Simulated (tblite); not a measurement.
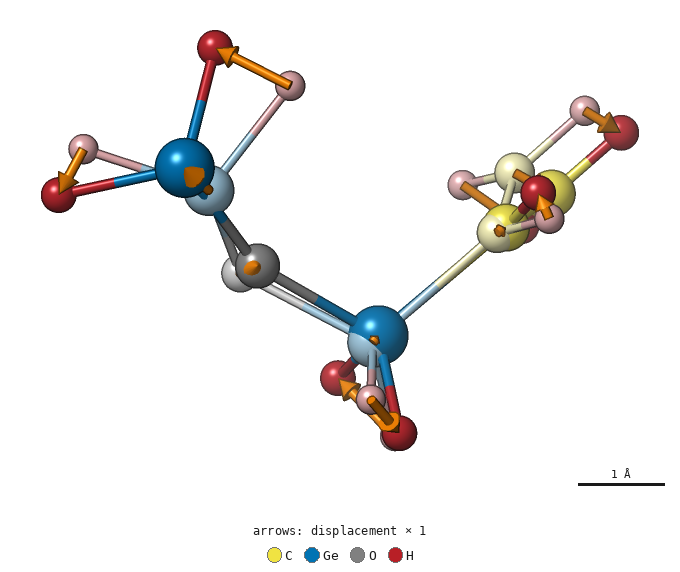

A relaxation of C$_{2}$H$_{7}$Ge$_{2}$O (multiplicity 2). The starting structure is drawn faded, the final one solid; orange arrows show the displacements, at their true length. The two geometries are superimposed by the best rigid fit.

The picture is a ball-and-stick view, seen at a tilt.

These are results of GFN2-xTB geometry optimisation, gas phase in tblite 0.8.0, not measurements. 

### Describe the change and its energy.

The largest move after the best rigid fit is that of an H atom, 1.02 Å. Largest moves by element: H 1.02 Å, O 0.96 Å, Ge 0.65 Å, C 0.51 Å. Near-neighbour distances that change, for instance: Ge–H 1.549 → 1.612 Å, Ge–H 1.554 → 1.508 Å, Ge–O 1.776 → 1.747 Å, C–Ge 1.939 → 1.954 Å. Bond angles that change, for instance: Ge–O–Ge 105.9° → 154.7°, O–Ge–H 110.0° → 96.7°, O–Ge–H 109.4° → 101.5°. Among other motions, groups turn about C–Ge by about 55°, Ge–O by about 35°. After 94 geometry steps the energy has fallen by 0.592 eV.

Time and hardware: the GFN2-xTB geometry optimisation behind this (12 atoms in its input) took 0.39 s on one thread of Arm Neoverse V2, with a peak memory of 0.24 GiB. The host was shared with other jobs.
